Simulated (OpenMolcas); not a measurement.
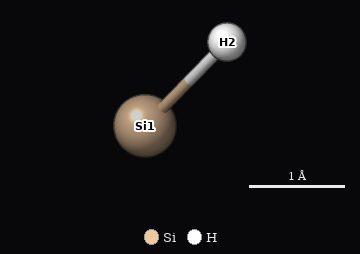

Fig. 1: The starting structure (ball-and-stick view, seen at an oblique angle; atoms are numbered from 1 in the order of the input).

## Run report: SiH, geometry relaxation (part 1 of 4)

SiH, multiplicity 2, SMILES [SiH], computed with HF/3-21G, UHF (OpenMolcas 26.06).

The geometry comes from this level: PBE0-D4/def2-TZVP.

**The input**
```
* HSi Hartree-Fock

&GATEWAY
 BasLib
 $CurrDir
 Coord
 2
 angstrom
 Si       0.000000       0.000000      -0.007580
 H        0.000000       0.000000       1.524140
 Basis
 3-21G
 Group
 NoSym
>>> EXPORT MOLCAS_MAXITER=50
>>> Do While

&SEWARD

&SCF
 UHF
 Spin
 2
 PrOrbitals
 0

&SLAPAF
>>> EndDo
>>> COPY $Project.Opt.xyz $CurrDir/final.xyz
>>> COPY $Project.slapaf.h5 $CurrDir/final.slapaf.h5

&MCKINLEY
```

Run on 1 thread of Arm Neoverse V1, 24 GiB of memory available, shared host.

Run as:
```bash
export MOLCAS_MEM=1860
pymolcas job.input > job.log
```

**What the program printed**
```
--- Start Module: gateway ---

                                              &GATEWAY

                       available to each process: 1.9 GB of memory, 1 thread

 Basis Set     1 Label: SI.3-21G
 Basis set is read from library:.
 basistype.tbl is not found

 Basis Set     2 Label: H.3-21G
 Basis set is read from library:.
 basistype.tbl is not found

++    Symmetry information:
      ---------------------

                    Character Table for C1

                             E
                    a        1  x, y, xy, Rz, z, xz, Ry, yz, Rx, I
--

++    Basis set information:
      ----------------------

      Basis set label: SI.3-21G.........

      Electronic valence basis set:
      ------------------
      Associated Effective Charge  14.000000 au
      Associated Actual Charge     14.000000 au
      Nuclear Model: Point charge

      Shell  nPrim  nBasis  Cartesian Spherical Contaminant
         s       9       4        X
         p       6       3        X

      Basis set label: H.3-21G.........

      Electronic valence basis set:
      ------------------
      Associated Effective Charge   1.000000 au
      Associated Actual Charge      1.000000 au
      Nuclear Model: Point charge

      Shell  nPrim  nBasis  Cartesian Spherical Contaminant
         s       3       2        X
--

++    Molecular structure info:
      -------------------------

                    ************************************************
                    **** Cartesian Coordinates / bohr, angstrom ****
                    ************************************************

     Center  Label                x              y              z                     x              y              z
        1      SI1              0.000000       0.000000      -0.014324              0.000000       0.000000      -0.007580
        2      H2               0.000000       0.000000       2.880207              0.000000       0.000000       1.524140
--

            Nuclear Potential Energy              4.83670707 au

--- Stop Module: gateway /rc=_RC_ALL_IS_WELL_ ---

>>> EXPORT MOLCAS_MAXITER = 50

--- Start Module: seward ---

                                              &SEWARD

                       available to each process: 1.9 GB of memory, 1 thread

               SEWARD will generate:
                  Multipole Moment integrals up to order  2
                  Kinetic Energy integrals
                  Nuclear Attraction integrals (point charge)
                  One-Electron Hamiltonian integrals
                  Velocity integrals
                  Orbital angular momentum around (  0.0000   0.0000   0.0863 )
                  Velocity quadrupole around (  0.0000   0.0000   0.0863 )
                  Two-Electron Repulsion integrals

                   Integrals are discarded if absolute value <: 1.00E-14
                   Integral cutoff threshold is set to       <: 1.00E-16

            Nuclear Potential Energy              4.83670707 au

      Basis set specifications :
      Symmetry species         a
      Basis functions           15

--- Stop Module: seward /rc=_RC_ALL_IS_WELL_ ---

--- Start Module: scf ---

                                                &SCF

                       available to each process: 1.9 GB of memory, 1 thread

++    Input section:
      --------------

      Header of the integral files:

      Cartesian coordinates in angstrom:
      -----------------------------------------------------
      No.  Label        X            Y            Z
      -----------------------------------------------------
       1   SI1        0.00000000   0.00000000  -0.00758000
       2   H2         0.00000000   0.00000000   1.52414000
      -----------------------------------------------------
      Nuclear repulsion energy =    4.83670707
--

++    Orbital specifications:
      -----------------------

      Symmetry species               1
                                     a
      Frozen orbitals                0
      Occupied orbitals alpha        8
      Occupied orbitals beta         7
      Secondary orbitals alpha       7
      Secondary orbitals beta        8
      Deleted orbitals               0
      Total number of orbitals      15
      Number of basis functions     15
--

      Molecular charge                           0.000

++    Optimization specifications:
      ----------------------------

      SCF Algorithm: Conventional USCF
      D(i)-D(i-1) density differences are used
      Number of density matrices in core                 5
      Maximum number of NDDO SCF iterations            400
      Maximum number of HF SCF iterations              400
      Threshold for SCF energy change             1.00E-09
      Threshold for density matrix                1.00E-04
      Threshold for Fock matrix                   1.50E-04
      Threshold for linear dependence             1.00E-09
      Threshold at which DIIS is turned on        1.50E-01
      Maximum depth in the DIIS procedure                5
      Maximum depth in the BFGS Hessian update          30
      Threshold at which QNR/C2DIIS is turned on  7.50E-02
      Threshold for Norm(delta) (QNR/C2DIIS)      1.00E-03
      All orbitals punched on: UHFORB
--

      Input vectors read from INPORB
      Orbital file label: *Guess orbitals

++ Convergence information
                               UHF SCF        iterations: Energy and convergence statistics

Iter     Tot. SCF        One-elec.       Two-elec.     Energy      Max Dij or  Max Fij      DNorm      TNorm      AccCon     Time
         Energy          Energy          Energy        Change      Delta Norm                                                in Sec.
   1  -287.887921420  -409.324586400   116.599957914   0.00E+00    8.81E-02*   4.89E-02*    5.37E+00   5.34E+01   None         0.
   2  -287.905663449  -409.124203376   116.381832861  -1.77E-02*   3.29E-02*   1.31E-02*    5.86E-01   5.33E+01   EDIIS        0.
   3  -287.906990860  -409.117211453   116.373513526  -1.33E-03*   4.38E-03*   7.21E-03*    1.66E-01   5.33E+01   c2DIIS       0.
   4  -287.907176553  -409.103959138   116.360075519  -1.86E-04*   3.50E-03*   6.29E-04*    1.69E-02   5.33E+01   QNRc2DIIS    0.
   5  -287.907180633  -409.102962813   116.359075113  -4.08E-06*   5.13E-03*   3.25E-04*    5.75E-03   5.33E+01   QNRc2DIIS    0.
   6  -287.907183013  -409.101813160   116.357923081  -2.38E-06*   2.63E-03*   1.78E-04*    8.04E-03   5.33E+01   QNRc2DIIS    0.
   7  -287.907183410  -409.102293062   116.358402586  -3.97E-07*   4.18E-04    4.03E-05     5.47E-03   5.33E+01   QNRc2DIIS    0.
   8  -287.907183427  -409.102298386   116.358407893  -1.69E-08*   6.11E-05    1.15E-05     1.03E-03   5.33E+01   QNRc2DIIS    0.
   9  -287.907183427  -409.102312114   116.358421620  -5.28E-10    4.87E-06    9.00E-07     1.45E-04   5.33E+01   QNRc2DIIS    0.

       Convergence after   9 Iterations
--

 *****************************************************************************************************************************
 *                                             SCF/KS-DFT Program, Final results                                             *
 *                                                       Final Results                                                       *
 *****************************************************************************************************************************

::    Total SCF energy                               -287.9071834272
      One-electron energy                            -409.1023121139
      Two-electron energy                             116.3584216204
      Nuclear repulsion energy                          4.8367070663
      Kinetic energy (interpolated)                   287.6801987046
      Virial theorem                                    1.0007890175
      Total spin, S(S+1)                                0.7532542373
      Total spin, S                                     0.5016257971
      Max non-diagonal density matrix element           0.0000025196
      Max non-diagonal Fock matrix element              0.0000003174

      No orbitals printed
      No orbitals printed

++    Molecular charges:
      ------------------

      Mulliken charges per centre
      ---------------------------

                            SI1                     H2
                     alpha        beta       alpha        beta
      Total        7.4081      6.3456      0.5919      0.6544
      Total             13.7538                  1.2462

      Charge            0.2462                 -0.2462

      Total electronic charge=   15.000000

      Total            charge=   -0.000000
--

++    Molecular orbitals:
      -------------------

      Title: Natural orbitals

      Molecular orbitals for symmetry species 1: a

          Orbital            1         2         3         4         5         6         7         8         9        10
          Energy          -68.3098   -6.1157   -4.2054   -4.2074   -4.2054   -0.3829   -0.6192   -0.1121    0.2213    0.7748
          Occ. No.          2.0000    2.0000    2.0000    2.0000    2.0000    1.9999    1.9984    1.0000    0.0016    0.0001

        1 SI1    1s         0.9876   -0.2911    0.0049    0.0000    0.0000    0.0213   -0.0619   -0.0000   -0.0142    0.0309
        2 SI1    1s         0.0469    1.0065   -0.0147   -0.0000   -0.0000   -0.1169    0.3266   -0.0000    0.1006   -0.0859
        3 SI1    1s        -0.0124    0.1015    0.0005   -0.0000    0.0000    0.1334   -0.4235   -0.0000    0.0405    0.8362
        4 SI1    1s         0.0051   -0.0444    0.0017    0.0000   -0.0000    0.4282   -0.5017    0.0000   -0.9413   -1.2738
        5 SI1    2px        0.0000    0.0000   -0.0000    0.9053   -0.3605    0.0000    0.0000    0.0840   -0.0000    0.0000
        6 SI1    2px       -0.0000    0.0000   -0.0000    0.0830   -0.0319    0.0000    0.0000   -0.1782    0.0000   -0.0000
        7 SI1    2px        0.0000   -0.0000    0.0000   -0.0257    0.0097   -0.0000    0.0000   -0.2340   -0.0000    0.0000
        8 SI1    2py        0.0000    0.0000   -0.0000    0.3602    0.9061    0.0000   -0.0000   -0.2110   -0.0000   -0.0000
        9 SI1    2py       -0.0000    0.0000   -0.0000    0.0330    0.0802   -0.0000    0.0000    0.4478    0.0000    0.0000
       10 SI1    2py        0.0000   -0.0000    0.0000   -0.0102   -0.0244   -0.0000    0.0000    0.5882    0.0000   -0.0000
       11 SI1    2pz       -0.0007    0.0127    0.9771    0.0000    0.0000    0.1606    0.0243   -0.0000    0.1424   -0.2719
       12 SI1    2pz        0.0000    0.0032    0.0821    0.0000    0.0000   -0.3402   -0.0541    0.0000   -0.3538    0.9816
       13 SI1    2pz        0.0002   -0.0023   -0.0302   -0.0000   -0.0000   -0.2322    0.0453    0.0000   -1.1470   -1.3427
       14 H2     1s         0.0009   -0.0042   -0.0101   -0.0000   -0.0000   -0.2336   -0.1547   -0.0000    0.2477   -0.7637
       15 H2     1s        -0.0002    0.0064   -0.0014    0.0000    0.0000   -0.4741   -0.1677   -0.0000    1.3801    1.2585

          Orbital           11        12        13        14        15
          Energy            0.5151    0.1428    0.4715    0.3841    0.9746
          Occ. No.          0.0000    0.0000    0.0000    0.0000    0.0000

        1 SI1    1s        -0.0000    0.0000    0.0583   -0.0000    0.0030
        2 SI1    1s        -0.0000   -0.0000   -0.1673   -0.0000   -0.0031
        3 SI1    1s         0.0000    0.0000    1.5881    0.0000    0.1469
        4 SI1    1s        -0.0000   -0.0000   -1.4904   -0.0000    0.3309
        5 SI1    2px       -0.1226    0.3184   -0.0000    0.1990    0.0000
        6 SI1    2px        0.4790   -0.8919    0.0000   -0.9238   -0.0000
        7 SI1    2px       -0.4333   -0.1032   -0.0000    1.2334    0.0000
        8 SI1    2py        0.3082    0.1267   -0.0000    0.0792   -0.0000
        9 SI1    2py       -1.2037   -0.3549    0.0000   -0.3676    0.0000
       10 SI1    2py        1.0890   -0.0411   -0.0000    0.4908   -0.0000
       11 SI1    2pz       -0.0000    0.0000    0.1436    0.0000   -0.1376
       12 SI1    2pz        0.0000   -0.0000   -0.5562   -0.0000    0.6392
       13 SI1    2pz       -0.0000    0.0000    0.5086    0.0000   -0.1409
       14 H2     1s        -0.0000   -0.0000    0.1807   -0.0000    1.0966
       15 H2     1s        -0.0000    0.0000   -0.0937    0.0000   -1.4209
--

++    Molecular properties:
      ---------------------

      Charge (e):
                      =   -0.0000
      Dipole Moment (debye):
      Origin of the operator (angstrom)=    0.0000    0.0000    0.0457
                   X=  2.3175E-15               Y=  1.7168E-15               Z=  5.1567E-01           Total=  5.1567E-01
      Quadrupole Moment (debye*angstrom):
      Origin of the operator (angstrom)=    0.0000    0.0000    0.0457
                  XX= -1.2339E+01              XY=  1.6056E+00              XZ= -7.4809E-16              YY= -1.5735E+01
                  YZ= -2.4316E-15              ZZ= -1.7824E+01
      In traceless form (debye*angstrom)
                  XX=  4.4407E+00              XY=  2.4084E+00              XZ= -1.1221E-15              YY= -6.5364E-01
                  YZ= -3.6475E-15              ZZ= -3.7871E+00
--

--- Stop Module: scf /rc=_RC_ALL_IS_WELL_ ---

--- Start Module: slapaf ---

                                              &SLAPAF

                       available to each process: 1.9 GB of memory, 1 thread

--- Stop Module: slapaf /rc=_RC_INVOKED_OTHER_MODULE_ ---

--- Start Module: alaska ---

                                              &ALASKA

                       available to each process: 1.9 GB of memory, 1 thread

                     Threshold for contributions to the gradient: 1.000E-07

                    ********************************************
                    * Symmetry Adapted Cartesian Displacements *
                    ********************************************

           Irreducible representation : a
           Basis function(s) of irrep: x, y, xy, Rz, z, xz, Ry, yz, Rx, I

 Basis Label        Type   Center Phase
   1   SI1          x         1     1
   2   SI1          y         1     1
   3   SI1          z         1     1
   4   H2           x         2     1
   5   H2           y         2     1
   6   H2           z         2     1

                     No automatic utilization of translational and rotational invariance of the energy is employed.

 Conventional ERI gradients!

 **************************************************
 *              Molecular gradients               *
 **************************************************

  Irreducible representation: a
 ------------------------------------------------------------------------------------------
                              X                       Y                       Z
 ------------------------------------------------------------------------------------------
  SI1               2.94132600851539E-17   -5.65525687640056E-17    2.69445613387109E-03
  H2               -2.94132600851540E-17    5.65525687640056E-17   -2.69445613387109E-03
 ------------------------------------------------------------------------------------------

--- Stop Module: alaska /rc=_RC_ALL_IS_WELL_ ---

--- Start Module: slapaf ---

                                              &SLAPAF

                       available to each process: 1.9 GB of memory, 1 thread

++       Slapaf input parameters:
         ------------------------

 Maximum number of iterations:                50
 Convergence test a la Schlegel.
 Convergence criterion on gradient/para.<=: 3.0E-04
 Convergence criterion on step/parameter<=: 3.0E-04
 Convergence criterion on energy change <=: 0.0E+00
 Parameters for step-restricted optimization
 Maximum step length (initial seed):       3.00E-01

 -RFO activated with parameters:
   Maximum number of data points used in RFO:      5
 Line search is performed

 -Optimization for minimum.
  Optimization method: RS-RFO.

 -Initial Hessian guessed by Hessian Model Function (HMF).
  HMF augmented with weak interactions.

 -Hessian update method: Broyden-Fletcher-Goldfarb-Shanno
  Maximum number of points in Hessian update:  5

 -Relaxation will be done on non-redundant internal coordinates, based on
  force constant weighted redundant internal coordinates.

--

 ******************************************
 * Statistics of the internal coordinates *
 ******************************************
 Translations and Rotations:         0
 Bonds                     :         1
 Angles                    :         0
 Torsions                  :         0
 Out-of-plane angles       :         0
```

The OpenMolcas run behind this (2 atoms in its input) took 8.4 s of wall time on one thread of Arm Neoverse V1. The machine was shared with other jobs.
